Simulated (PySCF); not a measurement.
**NMR shielding calculation, with input and output: BBr3**

System: BBr3 (boron tribromide), SMILES BrB(Br)Br.
Method: GIAO B97-D/def2-TZVPP NMR shielding, non-relativistic, gas phase (PySCF 2.14.0).

The geometry comes from this level: GFN2-xTB. It belongs to a series of runs on one base structure; here: B97-D/def2-TZVPP; guess huckel; conv 1e-07. Figures and captions count atoms from 1; the log counts them from 0 in places.

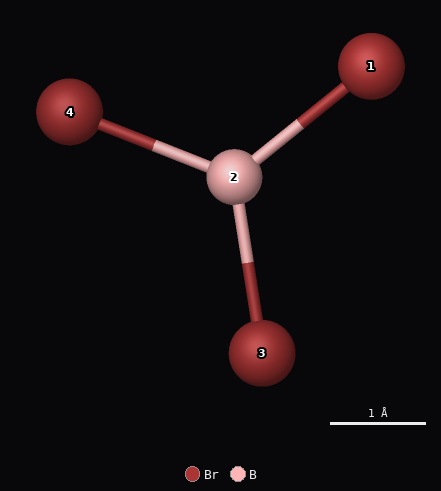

**Figure 1.** The input geometry (ball-and-stick view, seen at an oblique angle; atoms are numbered from 1 in the order of the input). Bond lengths as drawn: B–Br 1.88 Å.

**Results in brief**

| quantity | value |
| --- | --- |
| outcome | converged |
| total energy | −7751.355472 hartree |
| HOMO | −6.97 eV |
| LUMO | −2.69 eV |
| dipole moment | 0.00 D |
| isotropic shielding, Br | 1907.2 to 1907.7 ppm |
| isotropic shielding, B | 36.1 ppm |
| hardware | 1 CPU thread, shared host |
| wall time | 19 s |
| peak memory | 0.74 GiB |

**Notes**

Settings chosen away from the usual ones: B97-D/def2-TZVPP; guess huckel; conv 1e-07. Spin–orbit coupling is left out, which matters for the heavy atoms.

**Input**
```
{"job": {"kind": "nmr", "xc": "B97-D", "basis": "def2-TZVPP", "pop": true, "scf": {"guess": "huckel", "conv": 1e-07}}, "charge": 0, "multiplicity": 1}
Br     1.844563    -0.357369    -0.304558
B      0.002743     0.001145    -0.223522
Br    -0.649934     1.685643    -0.738757
Br    -1.187137    -1.324646     0.372342
```

The first line tells a small driver script what to run in PySCF; the rest is the geometry in Å.

Run as:
```bash
OMP_NUM_THREADS=1 python <driver script> task.json out
```

**Output**
```
final grid: 50432 points
cycle   1  E = -7746.8241605178  dE =  3.565e+00  |g| = 4.316e+00  |ddm| = 3.839e+00
cycle   2  E = -7743.6860361568  dE =  3.138e+00  |g| = 4.429e+00  |ddm| = 5.689e+00
cycle   3  E = -7751.0920419582  dE = -7.406e+00  |g| = 9.685e-01  |ddm| = 4.765e+00
cycle   4  E = -7751.2349495139  dE = -1.429e-01  |g| = 7.396e-01  |ddm| = 1.315e+00
cycle   5  E = -7751.3431665654  dE = -1.082e-01  |g| = 2.137e-01  |ddm| = 4.547e-01
cycle   6  E = -7751.3553916706  dE = -1.223e-02  |g| = 3.549e-02  |ddm| = 1.589e-01
cycle   7  E = -7751.3554684862  dE = -7.682e-05  |g| = 3.497e-03  |ddm| = 3.424e-02
cycle   8  E = -7751.3554714832  dE = -2.997e-06  |g| = 7.541e-04  |ddm| = 5.381e-03
cycle   9  E = -7751.3554715322  dE = -4.895e-08  |g| = 6.250e-04  |ddm| = 1.281e-03
cycle  10  E = -7751.3554716267  dE = -9.454e-08  |g| = 6.603e-05  |ddm| = 6.081e-04
converged SCF energy = -7751.3554716267

GIAO shielding tensors (ppm)
atom      isotropic    diamagn.    paramagn.     s11        s22        s33       span
  0 Br    1907.680    3126.048   -1218.368   1356.749   2105.260   2261.029    904.280
  1 B       36.055     194.283    -158.228     20.552     20.598     67.014     46.462
  2 Br    1907.201    3125.995   -1218.794   1355.945   2104.291   2261.366    905.421
  3 Br    1907.371    3126.129   -1218.758   1356.199   2104.592   2261.321    905.122
```

Hardware used: one thread of Arm Neoverse V2. The machine was shared with other jobs.
